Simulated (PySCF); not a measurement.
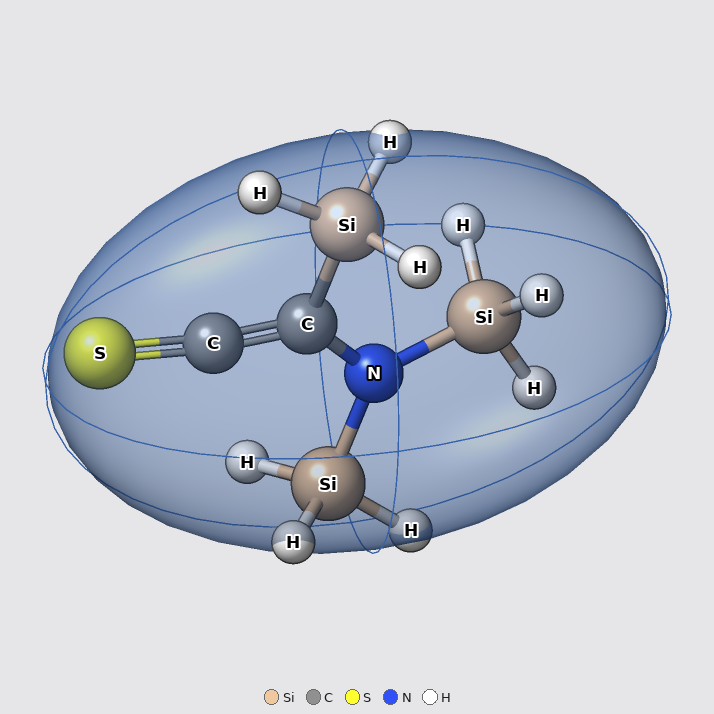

The ellipsoid shows the static dipole polarisability: its half-axes are proportional to the principal values. The geometry was computed by an optimisation with GFN2-xTB. No frequency run is at hand to confirm it as a minimum. Level of theory: PBE0/def2-SVPD (PySCF 2.14.0).

Question. How large and how anisotropic is the polarisability?

Answer. Principal values 98.7, 130.8, 178.7 bohr³; mean 136.1 bohr³ (20.17 Å³); anisotropy 69.7 bohr³, so the longest axis is 1.81 times the shortest.

The geometry is semi-empirical. Around Si such bond lengths and angles can be off by a tenth of an ångström or more and by several degrees, and values that hang on the shape move with them.

The TDDFT PBE0/def2-SVPD run behind this (16 atoms in its input) took 54 s of wall time on one thread of Arm Neoverse V2, with a peak memory of 0.96 GiB. The host was shared, so the time is rough.
